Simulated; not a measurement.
# C₂H₉NSi (SMILES CC[SiH2]N): what the fields show

The calculation's input:

```
crystal:
  periodic: [false, false, false]
  atoms:
    - {symbol: C, position_ang: [-1.322229, 1.330385, -0.520874]}
    - {symbol: C, position_ang: [-0.660039, 0.345609, 0.438443]}
    - {symbol: Si, position_ang: [0.768147, -0.585501, -0.331811]}
    - {symbol: N, position_ang: [1.481648, -1.646206, 0.824302]}
    - {symbol: H, position_ang: [-1.733547, 0.819424, -1.395690]}
    - {symbol: H, position_ang: [-2.143220, 1.870690, -0.042990]}
    - {symbol: H, position_ang: [-0.608909, 2.074000, -0.886144]}
    - {symbol: H, position_ang: [-1.385229, -0.387199, 0.806955]}
    - {symbol: H, position_ang: [-0.287041, 0.873738, 1.324314]}
    - {symbol: H, position_ang: [1.703703, 0.431085, -0.911502]}
    - {symbol: H, position_ang: [0.307877, -1.446852, -1.456757]}
    - {symbol: H, position_ang: [1.890447, -1.272924, 1.666352]}
    - {symbol: H, position_ang: [2.008793, -2.440948, 0.500204]}
basis:
  gaussian: {orbitals: def2-TZVPP}
hamiltonian: {xc: pbe0, dispersion: d4}
output: {orbitals: {seedname: orbitals}}
```

Run with:

```sh
dft run in.yaml --threads 4 --pin off --events-out ev --progress --plain --max-ram 10444MiB
```

Geometry: PBE0-D4/def2-TZVP.

These are results of RKS PBE0-D4/def2-TZVPP, not measurements.

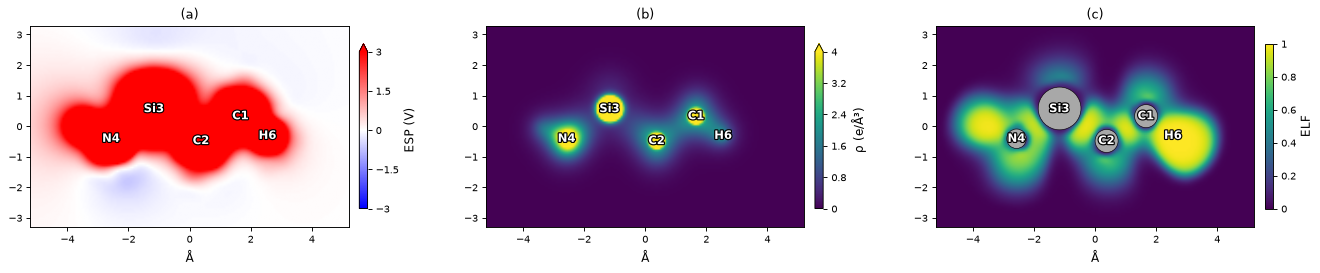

Figure 1. (a) electrostatic potential; (b) total electron density; (c) ELF on the plane of atoms C2, C1 and H6. Grey discs cover the atomic cores in the ELF map.

**What does the map show?**

- The plane passes through C, Si, N and H nuclei.
- C–C (1.53 Å): ρ at the midpoint is about 1.6 e/Å³; the ELF peaks at about 0.95 between the atoms, as expected for localised, covalent bonding.
- Si–N (1.72 Å): ρ is about 1.1 e/Å³ halfway; the ELF peaks at about 0.90 between the atoms, as expected for a shared but strongly polarised pair.
- C–Si (1.87 Å): ρ is about 0.99 e/Å³ halfway; the ELF peaks at about 0.95 between the atoms (a shared electron pair).
- C–H (1.09 Å): ρ at the midpoint is about 2 e/Å³; the ELF climbs to about 1 towards the hydrogen, as it does in any bond to H: an ordinary covalent bond to hydrogen.
- In this plane, outside the dense part of the molecule, the potential is most negative (−0.7 V) near N4.

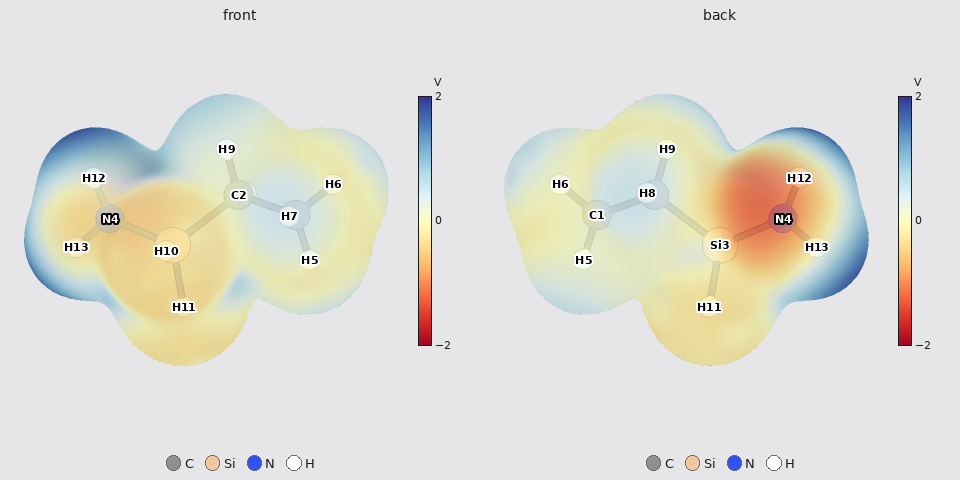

Figure 2. The electrostatic potential painted on the density surface at 0.002 e/bohr³, seen from the front and from behind; the colour scale runs from red (negative) to blue (positive).

**Which sites attract a positive test charge, and which a negative one?**

A positive charge is drawn to the negative regions and a negative charge to the positive ones. The most negative region (about −1.3 V, or −30 kcal/mol for a unit charge) lies over N4, the most positive (about +1.7 V, or +39 kcal/mol for a unit charge) over H12 and H13. N4 is a likely acceptor of a hydrogen bond.

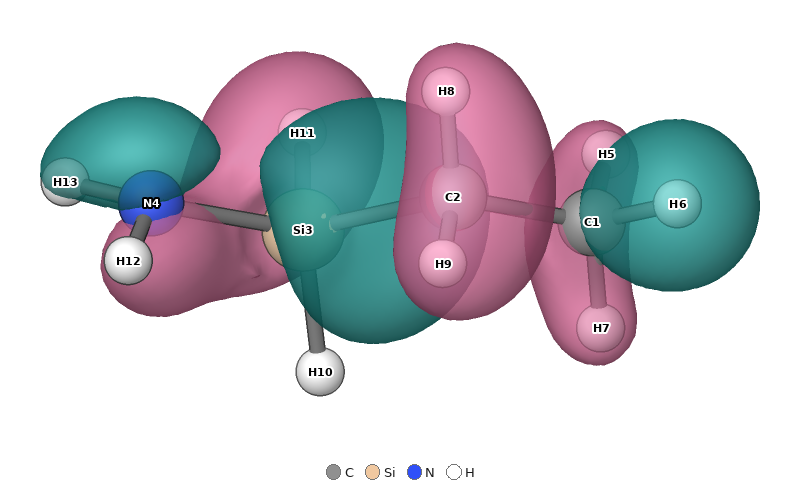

Figure 3. The HOMO−1 at ±0.1 Å⁻³ᐟ² (teal and pink are the two phases), seen from one side.

**Describe this orbital and give its energy.**

It lies mainly on C2 (about 30 %), Si3 (about 25 %), C1 (about 10 %), H11 (about 10 %), N4 (about 10 %) and H6 (about 5 %). Its energy is −8.42 eV.

Run time: a run of the PBE0-D4/def2-TZVPP single point behind this (13 atoms in its input) took 2.7 s of wall time on 4 threads of Arm Neoverse V1. The host was shared with other jobs. The program was a development build.
